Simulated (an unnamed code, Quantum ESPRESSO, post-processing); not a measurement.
# Thickness dependence of 2H-CrSe2, part 3 of 9

What does each added layer of 2H-CrSe2 bring in screening, and what does it do to the gap?

Quantum ESPRESSO 7.5; plane-wave DFT, PBE, GBRV ultrasoft pseudopotentials; geometry by the unnamed code with PAW datasets.

So far. Step 3 (Self-consistent run, 1 layer: no field): The run needed 14 iterations to bring the estimated error under 1e-09 Ry; the largest force on any atom, held or free, is 0.01 eV/Å. Step 6 (Potential by pp.x, 1 layer): The slope in the vacuum is 0.100 eV/Å for an applied 0.10 V/Å, as it should be.

## Step 7: Band structure, 1 layer: no field

A bands run reads the converged density and follows the path given under K_POINTS.

n1.f0.bands.in

```
&control
  prefix = 'n1.f0.bands'
  outdir = './out'
  pseudo_dir = './pseudo'
  calculation = 'bands'
  tefield = .true.
  dipfield = .true.
/
&system
  ibrav = 0
  nat = 3
  ntyp = 2
  ecutwfc = 40
  ecutrho = 200
  occupations = 'smearing'
  smearing = 'fd'
  degauss = 0.004
  edir = 3
  emaxpos = 0.97
  eopreg = 0.04
  eamp = 0.0
  nbnd = 17
/
&electrons
  conv_thr = 1e-07
  mixing_beta = 0.4
  electron_maxstep = 120
  mixing_mode = 'local-TF'
/
ATOMIC_SPECIES
  Se  78.9710  se_pbe_v1.uspp.F.UPF
  Cr  51.9961  cr_pbe_v1.5.uspp.F.UPF
CELL_PARAMETERS angstrom
  3.20971282077087 -0.00000000000000 0.00000000000000
  -1.60485641038543 2.77969284164018 -0.00000000000000
  0.00000000000000 -0.00000000000000 20.26872513370000
ATOMIC_POSITIONS crystal
  Se  0.333333333333 0.666666666667 0.422520503223
  Cr  0.000000000000 -0.000000000000 0.500000081631
  Se  0.333333333333 0.666666666667 0.577479415146
K_POINTS crystal_b
4
  0.0000000000 0.0000000000 0.0000000000 12
  0.5000000000 0.0000000000 0.0000000000 12
  0.3333333333 0.3333333333 0.0000000000 12
  0.0000000000 0.0000000000 0.0000000000 1
```

Run with:

```
$ cp -r out/n1.f0.save out/n1.f0.bands.save
$ cp out/n1.f0.xml out/n1.f0.bands.xml
$ OMP_NUM_THREADS=1 mpirun -n 4 pw.x -nk 4 -in n1.f0.bands.in > n1.f0.bands.out
```

The log of the run:

```text
[banner, memory and clock lines left out]
Program PWSCF v.7.5 starts

          URL

     Presently no symmetry can be used with electric field

     Atomic positions and unit cell read from directory:
     ./out/n1.f0.bands.save/

     G-vector sticks info

     bravais-lattice index     =            0
     lattice parameter (alat)  =       6.0655  a.u.
     unit-cell volume          =    1220.3545 (a.u.)^3
     number of atoms/cell      =            3
     number of atomic types    =            2
     number of electrons       =        26.00
     number of Kohn-Sham states=           17
     kinetic-energy cutoff     =      40.0000  Ry
     charge density cutoff     =     200.0000  Ry
     Exchange-correlation=  SLA  PW   PBX  PBC
                           (   1   4   3   4   0   0   0)

     celldm(1)=   6.065478  celldm(2)=   0.000000  celldm(3)=   0.000000
     celldm(4)=   0.000000  celldm(5)=   0.000000  celldm(6)=   0.000000

     crystal axes: (cart. coord. in units of alat)
               a(1) = (   1.000000  -0.000000   0.000000 )
               a(2) = (  -0.500000   0.866025  -0.000000 )
               a(3) = (   0.000000  -0.000000   6.314810 )

     reciprocal axes: (cart. coord. in units 2 pi/alat)
               b(1) = (  1.000000  0.577350  0.000000 )
               b(2) = (  0.000000  1.154701  0.000000 )
               b(3) = (  0.000000  0.000000  0.158358 )

     PseudoPot. # 1 for Se read from file:
     ./pseudo/se_pbe_v1.uspp.F.UPF
     Pseudo is Ultrasoft + core correction, Zval =  6.0
     Generated by new atomic code, or converted to UPF format
     Using radial grid of  877 points,  6 beta functions with:
                l(1) =   0
                l(2) =   0
                l(3) =   1
                l(4) =   1
                l(5) =   2
                l(6) =   2
     Q(r) pseudized with  8 coefficients,  rinner =    1.300   1.300   1.300
                                                       1.300   1.300

     PseudoPot. # 2 for Cr read from file:
     ./pseudo/cr_pbe_v1.5.uspp.F.UPF
     Pseudo is Ultrasoft + core correction, Zval = 14.0
     Generated by new atomic code, or converted to UPF format
     Using radial grid of  857 points,  6 beta functions with:
                l(1) =   0
                l(2) =   0
                l(3) =   1
                l(4) =   1
                l(5) =   2
                l(6) =   2
     Q(r) pseudized with  8 coefficients,  rinner =    0.950   0.950   0.950
                                                       0.950   0.950

     atomic species   valence    mass     pseudopotential
     Se                6.00    78.97100     Se( 1.00)
     Cr               14.00    51.99610     Cr( 1.00)

     No symmetry found

   Cartesian axes

     site n.     atom                  positions (alat units)
         1        Se     tau(   1) = (  -0.0000000   0.5773503   2.6681365  )
         2        Cr     tau(   2) = (   0.0000000  -0.0000000   3.1574053  )
         3        Se     tau(   3) = (  -0.0000000   0.5773503   3.6466725  )

     number of k points=    37  Fermi-Dirac smearing, width (Ry)=  0.0040
                       cart. coord. in units 2pi/alat
        k(    1) = (   0.0000000   0.0000000   0.0000000), wk =   0.0540541
        k(    2) = (   0.0416667   0.0240563   0.0000000), wk =   0.0540541
        k(    3) = (   0.0833333   0.0481125   0.0000000), wk =   0.0540541
        k(    4) = (   0.1250000   0.0721688   0.0000000), wk =   0.0540541
        k(    5) = (   0.1666667   0.0962250   0.0000000), wk =   0.0540541
        k(    6) = (   0.2083333   0.1202813   0.0000000), wk =   0.0540541
        k(    7) = (   0.2500000   0.1443376   0.0000000), wk =   0.0540541
        k(    8) = (   0.2916667   0.1683938   0.0000000), wk =   0.0540541
        k(    9) = (   0.3333333   0.1924501   0.0000000), wk =   0.0540541
        k(   10) = (   0.3750000   0.2165064   0.0000000), wk =   0.0540541
        k(   11) = (   0.4166667   0.2405626   0.0000000), wk =   0.0540541
        k(   12) = (   0.4583333   0.2646189   0.0000000), wk =   0.0540541
        k(   13) = (   0.5000000   0.2886751   0.0000000), wk =   0.0540541
        k(   14) = (   0.4861111   0.3127314   0.0000000), wk =   0.0540541
        k(   15) = (   0.4722222   0.3367877   0.0000000), wk =   0.0540541
        k(   16) = (   0.4583333   0.3608439   0.0000000), wk =   0.0540541
        k(   17) = (   0.4444444   0.3849002   0.0000000), wk =   0.0540541
        k(   18) = (   0.4305556   0.4089564   0.0000000), wk =   0.0540541
        k(   19) = (   0.4166667   0.4330127   0.0000000), wk =   0.0540541
        k(   20) = (   0.4027778   0.4570690   0.0000000), wk =   0.0540541
        k(   21) = (   0.3888889   0.4811252   0.0000000), wk =   0.0540541
        k(   22) = (   0.3750000   0.5051815   0.0000000), wk =   0.0540541
        k(   23) = (   0.3611111   0.5292377   0.0000000), wk =   0.0540541
        k(   24) = (   0.3472222   0.5532940   0.0000000), wk =   0.0540541
        k(   25) = (   0.3333333   0.5773503   0.0000000), wk =   0.0540541
        k(   26) = (   0.3055556   0.5292377   0.0000000), wk =   0.0540541
        k(   27) = (   0.2777778   0.4811252   0.0000000), wk =   0.0540541
        k(   28) = (   0.2500000   0.4330127   0.0000000), wk =   0.0540541
        k(   29) = (   0.2222222   0.3849002   0.0000000), wk =   0.0540541
        k(   30) = (   0.1944444   0.3367877   0.0000000), wk =   0.0540541
        k(   31) = (   0.1666667   0.2886751   0.0000000), wk =   0.0540541
        k(   32) = (   0.1388889   0.2405626   0.0000000), wk =   0.0540541
        k(   33) = (   0.1111111   0.1924501   0.0000000), wk =   0.0540541
        k(   34) = (   0.0833333   0.1443376   0.0000000), wk =   0.0540541
        k(   35) = (   0.0555556   0.0962250   0.0000000), wk =   0.0540541
        k(   36) = (   0.0277778   0.0481125   0.0000000), wk =   0.0540541
        k(   37) = (   0.0000000   0.0000000   0.0000000), wk =   0.0540541

     Dense  grid:    58379 G-vectors     FFT dimensions: (  27,  27, 180)

     Smooth grid:    41627 G-vectors     FFT dimensions: (  25,  25, 160)

     Check: negative core charge=   -0.000001

     The potential is recalculated from file :
     ./out/n1.f0.bands.save/charge-density

     negative rho (up, down):  3.481E-03 0.000E+00

     Adding external electric field

     Computed dipole along edir(3) :
        Dipole               -0.0000 Ry au,         -0.0000 Debye
        Dipole field         -0.0000 Ry au,

        Potential amp.        0.0000 Ry
        Total length         36.7702 bohr

     Starting wfcs are   18 randomized atomic wfcs

     Band Structure Calculation
[...]
-2.4338  -2.3577  -1.6416  -1.6065  -0.9154   1.9713   2.0818   2.1032
     2.1761

          k = 0.0833 0.0481 0.0000 (  5171 PWs)   bands (ev):

   -72.2683 -43.6408 -43.5932 -43.5893 -15.3223 -14.2666  -6.0927  -2.6985
    -2.6185  -2.3167  -1.7294  -1.6085  -0.9310   1.6758   1.7394   2.0392
     2.1358

          k = 0.1250 0.0722 0.0000 (  5169 PWs)   bands (ev):

   -72.2678 -43.6397 -43.5992 -43.5907 -15.1998 -14.1695  -5.9636  -2.9193
    -2.8251  -2.2506  -1.8627  -1.6516  -0.9674   1.3412   1.3446   1.8361
     2.1816

          k = 0.1667 0.0962 0.0000 (  5197 PWs)   bands (ev):

   -72.2670 -43.6382 -43.6070 -43.5926 -15.0329 -14.0373  -5.7916  -3.3229
    -3.0185  -2.1626  -2.0261  -1.7626  -1.0364   0.9887   1.1080   1.5935
     2.2317

          k = 0.2083 0.1203 0.0000 (  5203 PWs)   bands (ev):

   -72.2662 -43.6364 -43.6161 -43.5947 -14.8269 -13.8744  -5.5879  -3.8052
    -3.3072  -2.2039  -2.0573  -1.9200  -1.1422   0.7337   1.0301   1.3359
     2.2789

          k = 0.2500 0.1443 0.0000 (  5209 PWs)   bands (ev):

   -72.2653 -43.6346 -43.6258 -43.5971 -14.5891 -13.6871  -5.3763  -4.3250
    -3.7018  -2.3824  -2.0661  -1.9407  -1.2703   0.5822   1.0828   1.0983
     2.3189

          k = 0.2917 0.1684 0.0000 (  5214 PWs)   bands (ev):

   -72.2644 -43.6356 -43.6327 -43.5994 -14.3303 -13.4845  -5.2628  -4.7568
    -4.1674  -2.5501  -2.1693  -1.8197  -1.3902   0.5100   0.8491   1.2656
     2.3498

          k = 0.3333 0.1925 0.0000 (  5230 PWs)   bands (ev):

   -72.2635 -43.6446 -43.6310 -43.6016 -14.0654 -13.2787  -5.5767  -4.7540
    -4.6448  -2.6981  -2.2322  -1.7026  -1.4724   0.4855   0.6450   1.4859
     2.3720

          k = 0.3750 0.2165 0.0000 (  5226 PWs)   bands (ev):

   -72.2628 -43.6524 -43.6295 -43.6034 -13.8143 -13.0859  -6.0245  -5.0789
    -4.5928  -2.8195  -2.2673  -1.5981  -1.5013   0.4785   0.4838   1.7194
     2.3868

          k = 0.4167 0.2406 0.0000 (  5228 PWs)   bands (ev):

   -72.2623 -43.6583 -43.6283 -43.6048 -13.6029 -12.9255  -6.4004  -5.4254
    -4.4568  -2.9095  -2.2852  -1.5150  -1.4833   0.3550   0.4890   1.9285
     2.3958

          k = 0.4583 0.2646 0.0000 (  5218 PWs)   bands (ev):

   -72.2619 -43.6620 -43.6276 -43.6057 -13.4596 -12.8182  -6.6482  -5.6493
    -4.3727  -2.9648  -2.2931  -1.4613  -1.4469   0.2790   0.4932   2.0755
     2.4005

          k = 0.5000 0.2887 0.0000 (  5224 PWs)   bands (ev):

   -72.2618 -43.6633 -43.6274 -43.6060 -13.4086 -12.7803  -6.7348  -5.7268
    -4.3448  -2.9834  -2.2953  -1.4427  -1.4290   0.2533   0.4945   2.1287
     2.4019

          k = 0.4861 0.3127 0.0000 (  5220 PWs)   bands (ev):

   -72.2618 -43.6631 -43.6273 -43.6064 -13.4046 -12.7767  -6.7244  -5.7216
    -4.3421  -3.0021  -2.2938  -1.6387  -1.2824   0.2570   0.4978   2.1314
     2.3551

          k = 0.4722 0.3368 0.0000 (  5238 PWs)   bands (ev):

   -72.2617 -43.6626 -43.6273 -43.6075 -13.3924 -12.7662  -6.6931  -5.7061
    -4.3345  -3.0566  -2.2903  -1.8924  -1.1708   0.2652   0.5102   2.1251
     2.2433

          k = 0.4583 0.3608 0.0000 (  5228 PWs)   bands (ev):

   -72.2617 -43.6617 -43.6271 -43.6092 -13.3727 -12.7491  -6.6410  -5.6808
    -4.3224  -3.1429  -2.2871  -2.1918  -1.0901   0.2710   0.5368   2.0042
     2.2040

          k = 0.4444 0.3849 0.0000 (  5210 PWs)   bands (ev):

   -72.2616 -43.6605 -43.6270 -43.6115 -13.3463 -12.7262  -6.5685  -5.6467
    -4.3071  -3.2559  -2.5263  -2.2862  -1.0297   0.2669   0.5822   1.8087
     2.2287

          k = 0.4306 0.4090 0.0000 (  5230 PWs)   bands (ev):

   -72.2615 -43.6590 -43.6268 -43.6143 -13.3142 -12.6986  -6.4759  -5.6051
    -4.2907  -3.3894  -2.8824  -2.2891  -0.9807   0.2506   0.6459   1.6128
     2.2655

          k = 0.4167 0.4330 0.0000 (  5226 PWs)   bands (ev):

   -72.2614 -43.6572 -43.6265 -43.6176 -13.2781 -12.6675  -6.3637  -5.5582
    -4.2774  -3.5360  -3.2446  -2.2962  -0.9368   0.2233   0.7231   1.4365
     2.3070

          k = 0.4028 0.4571 0.0000 (  5250 PWs)   bands (ev):

   -72.2613 -43.6551 -43.6263 -43.6212 -13.2397 -12.6348  -6.2324  -5.5088
    -4.2776  -3.6870  -3.5922  -2.3070  -0.8942   0.1878   0.8075   1.2890
     2.3496

          k = 0.3889 0.4811 0.0000 (  5250 PWs)   bands (ev):

   -72.2612 -43.6529 -43.6261 -43.6249 -13.2015 -12.6025  -6.0831  -5.4609
    -4.3275  -3.8803  -3.8322  -2.3203  -0.8514   0.1470   0.8926   1.1736
     2.3902

          k = 0.3750 0.5052 0.0000 (  5254 PWs)   bands (ev):

   -72.2611 -43.6504 -43.6286 -43.6259 -13.1662 -12.5727  -5.9171  -5.4192
    -4.5035  -4.0246  -3.9601  -2.3343  -0.8093   0.1047   0.9716   1.0898
     2.4260

          k = 0.3611 0.5292 0.0000 (  5250 PWs)   bands (ev):

   -72.2610 -43.6480 -43.6321 -43.6257 -13.1368 -12.5482  -5.7371  -5.3888
    -4.7642  -4.0591  -4.0584  -2.3472  -0.7714   0.0659   1.0351   1.0370
     2.4543

          k = 0.3472 0.5533 0.0000 (  5246 PWs)   bands (ev):

   -72.2609 -43.6459 -43.6349 -43.6256 -13.1167 -12.5315  -5.5525  -5.3726
    -5.0163  -4.1203  -4.0618  -2.3565  -0.7434   0.0373   1.0056   1.0813
     2.4727

          k = 0.3333 0.5774 0.0000 (  5232 PWs)   bands (ev):

   -72.2609 -43.6449 -43.6361 -43.6256 -13.1092 -12.5254  -5.4343  -5.3687
    -5.1598  -4.1403  -4.0607  -2.3601  -0.7327   0.0264   0.9969   1.0972
     2.4792

          k = 0.3056 0.5292 0.0000 (  5258 PWs)   bands (ev):

   -72.2610 -43.6474 -43.6325 -43.6257 -13.1449 -12.5541  -5.6817  -5.3630
    -4.8006  -4.0751  -4.0743  -2.3420  -0.7782   0.0729   1.0221   1.0298
     2.4521

          k = 0.2778 0.4811 0.0000 (  5260 PWs)   bands (ev):

   -72.2613 -43.6497 -43.6264 -43.6263 -13.2619 -12.6467  -5.8410  -5.2895
    -4.3058  -4.1217  -3.9259  -2.2808  -0.8877   0.1867   0.8502   1.0711
     2.3764

          k = 0.2500 0.4330 0.0000 (  5248 PWs)   bands (ev):

   -72.2618 -43.6494 -43.6274 -43.6200 -13.4617 -12.8031  -5.8078  -5.0952
    -4.2647  -3.7485  -3.7452  -2.1745  -1.0072   0.3175   0.6318   1.1025
     2.2806

          k = 0.2222 0.3849 0.0000 (  5226 PWs)   bands (ev):

   -72.2625 -43.6462 -43.6288 -43.6138 -13.7273 -13.0105  -5.6030  -4.7706
    -4.4407  -3.5559  -3.2229  -2.0347  -1.1048   0.4358   0.4616   1.0795
     2.2110

          k = 0.1944 0.3368 0.0000 (  5204 PWs)   bands (ev):

   -72.2634 -43.6401 -43.6307 -43.6080 -14.0314 -13.2481  -5.3028  -4.6237
    -4.3382  -3.3586  -2.7459  -1.8843  -1.1765   0.4015   0.5513   0.9978
     2.1948

          k = 0.1667 0.2887 0.0000 (  5186 PWs)   bands (ev):

   -72.2644 -43.6328 -43.6317 -43.6028 -14.3452 -13.4943  -5.2069  -4.5298
    -3.8498  -3.1345  -2.3811  -1.7493  -1.2137   0.4710   0.7041   0.9031
     2.2142

          k = 0.1389 0.2406 0.0000 (  5198 PWs)   bands (ev):

   -72.2655 -43.6350 -43.6219 -43.5984 -14.6440 -13.7297  -5.4170  -4.0766
    -3.4035  -2.8351  -2.1931  -1.6499  -1.1803   0.6222   0.8642   0.9624
     2.2331

          k = 0.1111 0.1925 0.0000 (  5184 PWs)   bands (ev):

   -72.2665 -43.6371 -43.6118 -43.5947 -14.9094 -13.9394  -5.6671  -3.5574
    -3.0925  -2.4377  -2.1725  -1.5948  -1.0837   0.8524   0.9473   1.3114
     2.2275

          k = 0.0833 0.1443 0.0000 (  5192 PWs)   bands (ev):

   -72.2674 -43.6390 -43.6024 -43.5918 -15.1276 -14.1122  -5.8884  -3.0772
    -2.8819  -2.2313  -2.0585  -1.5794  -0.9925   1.1927   1.1937   1.6704
     2.1942

          k = 0.0556 0.0962 0.0000 (  5176 PWs)   bands (ev):

   -72.2682 -43.6405 -43.5947 -43.5897 -15.2894 -14.2405  -6.0578  -2.7293
    -2.6963  -2.3021  -1.7944  -1.5886  -0.9393   1.5680   1.6259   1.9678
     2.1471

          k = 0.0278 0.0481 0.0000 (  5165 PWs)   bands (ev):

   -72.2686 -43.6415 -43.5898 -43.5885 -15.3887 -14.3193  -6.1635  -2.6315
    -2.4543  -2.3533  -1.6535  -1.6039  -0.9169   1.9340   2.0390   2.1069
     2.1592

          k = 0.0000 0.0000 0.0000 (  5141 PWs)   bands (ev):

   -72.2688 -43.6418 -43.5881 -43.5881 -15.4222 -14.3459  -6.1994  -2.5974
    -2.3716  -2.3716  -1.6108  -1.6108  -0.9113   2.0913   2.0913   2.2246
     2.2246

     XML data file, pseudopotentials, collected wavefunctions

```

Numbers from this step:

| Quantity | Value |
| --- | --- |
| dipole along the normal | 0 e·Å |
| valence top, on the run's zero | -0.7327 eV |
| conduction bottom, on the run's zero | 0.02637 eV |
| gap by band count | 0.7590 eV |

Band numbers count within the set of bands kept for display. The electronic bands at the labelled points (eV, zero at the highest filled level of the SCF mesh; v1 is the highest filled band, c1 the lowest empty one):

```csv
point,v4,v3,v2,v1,c1,c2,c3,c4
Γ,-1.64,-0.88,-0.88,-0.18,2.82,2.82,2.96,2.96
M,-2.25,-1.56,-0.71,-0.70,0.99,1.23,2.86,3.13
K,-3.41,-3.33,-1.63,0.00,0.76,1.73,1.83,3.21
Γ,-1.64,-0.88,-0.88,-0.18,2.82,2.82,2.96,2.96
```

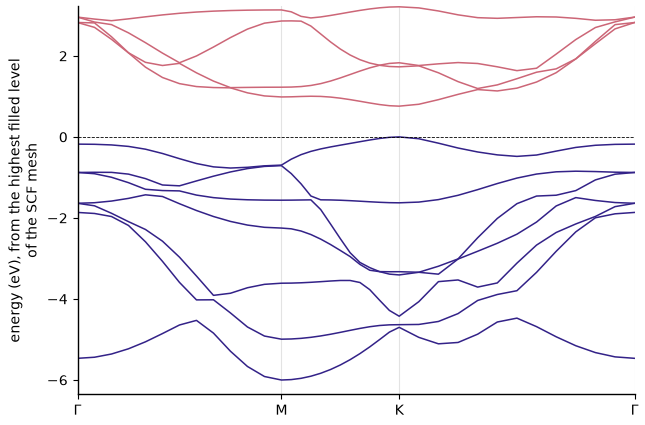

Electronic bands along the path; lines of filled and empty bands in two colours.

Along this path the valence top lies at K and the conduction bottom at K.

## Step 8: Polarisability from the dipole between 0 and 0.1 V/A, 1 layer

This step gave:

| Item | Value |
| --- | --- |
| change of slope in the vacuum | 0.09999 eV/Å |
| polarisability a cell | 3.889 Å³ |
| sheet polarisability 4πα/A | 5.477 Å |

Table of change of the potential energy, second field less first by z:

```csv
z (Å),"change of the potential energy, second field less first (eV)"
0,-0.369
2,-0.539
4,-0.339
6,-0.141
8,-0.0114
10,-7.9e-4
12,0.00751
14,0.117
16,0.313
18,0.513
20,0.0943
```

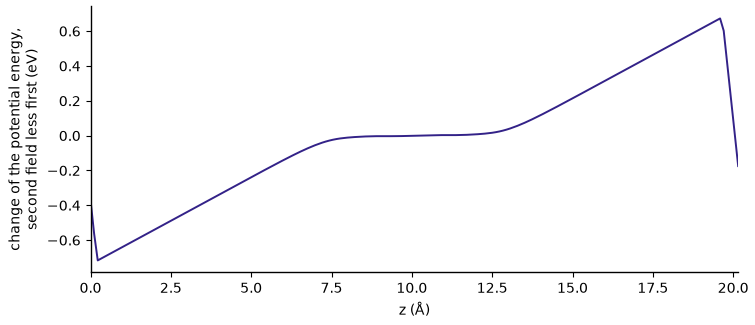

Change of the potential energy, second field less first, plotted against z.

(Continued in part 4 of 9.)

[Logs are printed without paths, hosts, clocks, repeated set-up lines and the standing remarks that a program may print on its own settings, such as how far it seeks lower states.]

[Hosts, paths, dates, database ids (printed as entryN), source tags and the programs' standing remarks are cut or masked in the printed files.]

[Maps of the electrostatic potential energy from the unnamed code leave out the sawtooth potential of an applied field or a dipole correction, so their vacuum need not be flat; planar profiles and work functions include it.]
